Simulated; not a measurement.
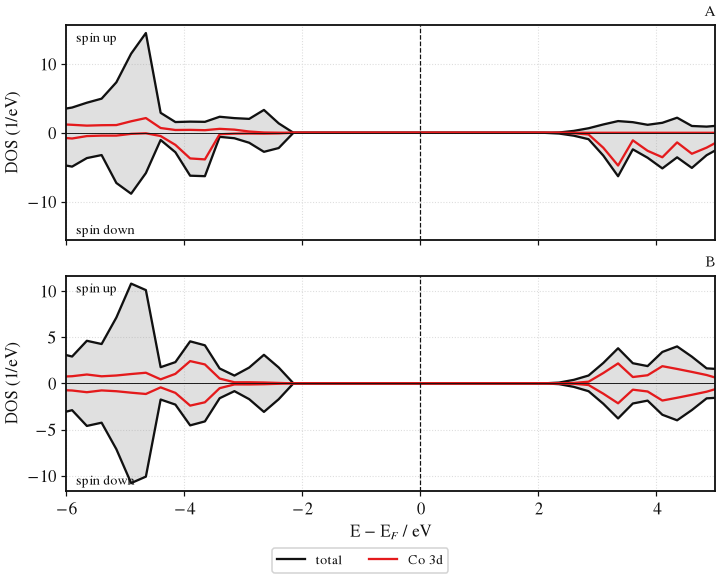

Spin-resolved densities of states of TlCoF₃, space group Pm-3m, 10 atoms in the cell, a structure borrowed from another compound, in two magnetic states on the same cell (spin down negative; each from its own Fermi level). Method: DFT with r2SCAN, PAW plane waves, Ueff = 5.8 eV on Co d, spin-polarised, 6×6×3 k mesh, 500 eV cutoff, Fermi-Dirac smearing of 0.1 eV.

Q: Which panel is which state: antiferromagnetic and ferromagnetic?

A: A is ferromagnetic (net moment 6.0 μB, local moments 6.0 μB in all, gap 4.34 eV); B is antiferromagnetic (net moment 0.0 μB, local moments 6.0 μB in all, gap 4.40 eV). Unequal spin channels mark a net moment; equal ones mean that moments cancel or are absent.

Q: Which of these states is lowest in energy?

A: The two lowest lie within 2 meV an atom, the antiferromagnetic one lower, which is too close to call at this level.

The structure was built from a prototype or by substitution, so it need not be a known phase. Spin-orbit coupling is left out, which matters for Tl.

Of two timed runs behind this (inputs of 10 atoms), the shorter took 1.7 min of wall time and the longer 2 min, on 2 threads (processor not recorded). The program was a development build.
